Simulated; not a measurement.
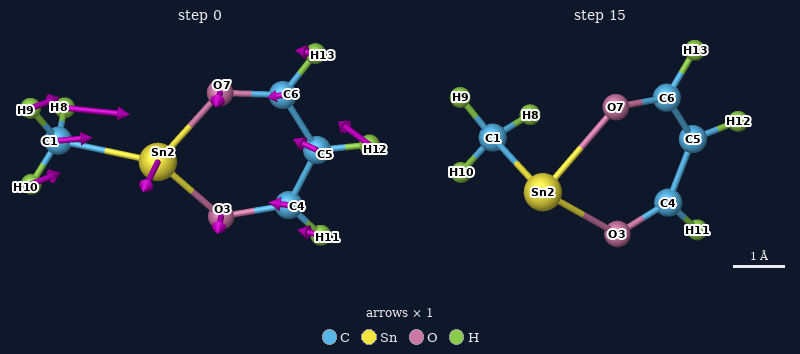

The structure of C4H6O2Sn (coarse preliminary run) before (left) and after (right) a relaxation, at one scale. The purple arrows give the displacements, at their true length.

A ball-and-stick model, seen at a tilt.

The start comes from a force field.

Theory: RKS PBE-D4/def2-SVP. (force threshold 0.03 eV/Å; at most 200 steps)

Question: What changed between the two?

Answer: After 13 accepted moves (15 points after the start) the energy has fallen by 330.9 kJ/mol. Largest force component: 5.7 eV/Å at the start, 0.0054 eV/Å at the end. The line search rejected the trial steps at points 10, 14 of the run, counted from 0. H8 moves most after the best rigid fit: 1.33 Å. Largest moves by element: H 1.33 Å, Sn 1.15 Å, C 0.69 Å, O 0.64 Å. Near-neighbour distances that change, for instance: Sn2–C5 3.214 → 3.533 Å, Sn2–O7 1.969 → 2.249 Å, Sn2–O3 1.982 → 2.249 Å, C5–C6 1.524 → 1.410 Å. Bond angles that change, for instance: C1–Sn2–O7 123.8° → 89.6°, C1–Sn2–O3 121.1° → 89.6°, O3–Sn2–O7 99.4° → 85.0°.

Run time: the run behind this (13 atoms in its input) took 34 s on 4 threads of Arm Neoverse V2. Command: `dft run in.yaml --threads 4 --pin off --events-out ev --progress --plain --max-ram 11315MiB`. The host was shared with other jobs. The program was a development build.
